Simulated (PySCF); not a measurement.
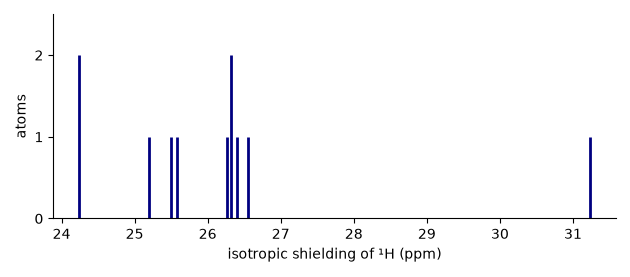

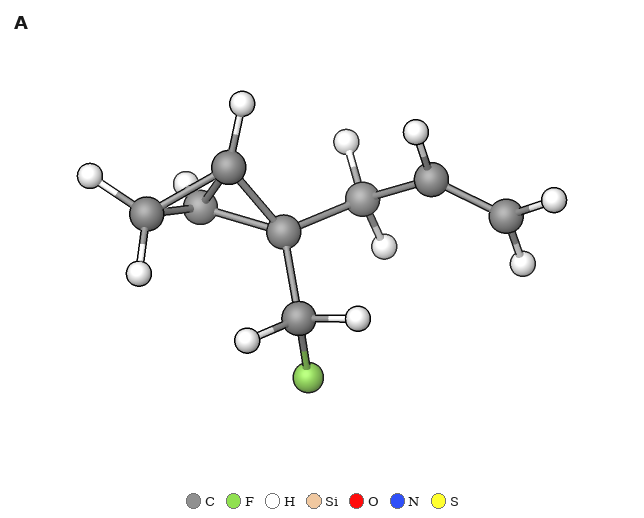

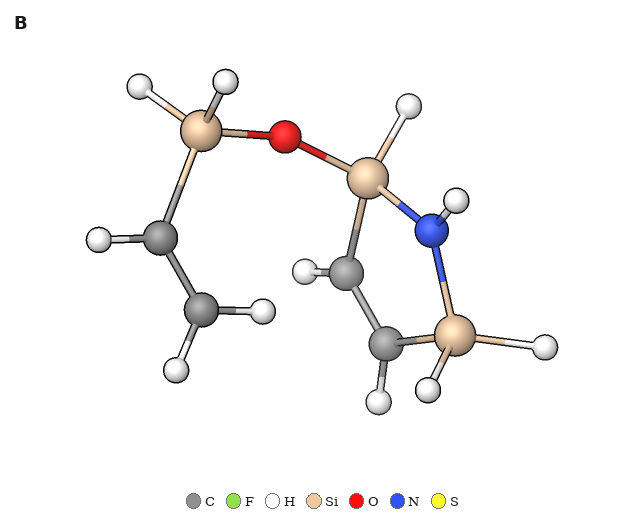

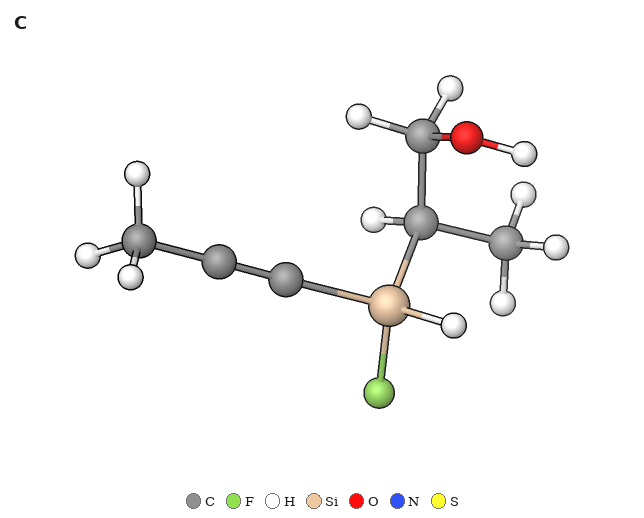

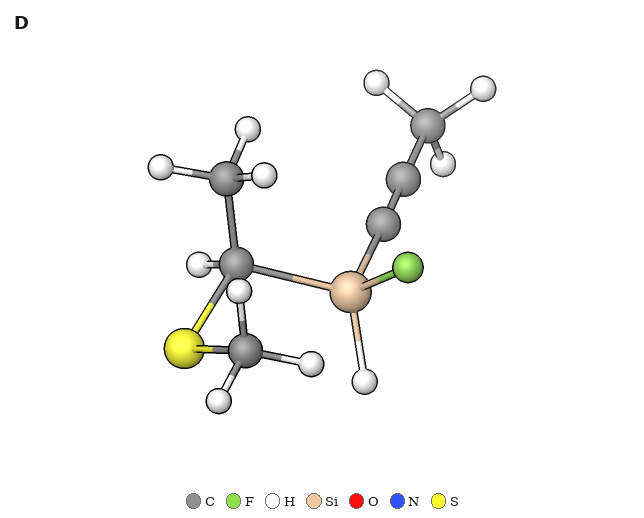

The sticks are computed shieldings of one of the molecules, for one fixed geometry (GFN2-xTB) with near-equal lines merged to their mean. Low shielding means a high chemical shift. Method: GIAO PBE0/pcSseg-1 NMR shielding, non-relativistic, gas phase (PySCF 2.14.0).

**Which molecule gives this pattern?**

B, `C=C[SiH2]O[Si@@H]1C=C[SiH2]N1`. Its 11 H atoms give lines at 24.24 (2 atoms), 25.19, 25.50, 25.59, 26.26, 26.32 (2 atoms), 26.40, 26.55, 31.23 ppm.

The geometry is semi-empirical. Around Si such bond lengths and angles can be off by a tenth of an ångström or more and by several degrees, and values that hang on the shape move with them.

Time and hardware: 4 timed runs behind this (PBE0/pcSseg-1 NMR shielding; inputs of 20 atoms) needed 74 to 99 s of wall time each, on one thread of Arm Neoverse N1. The hosts were shared with other jobs.
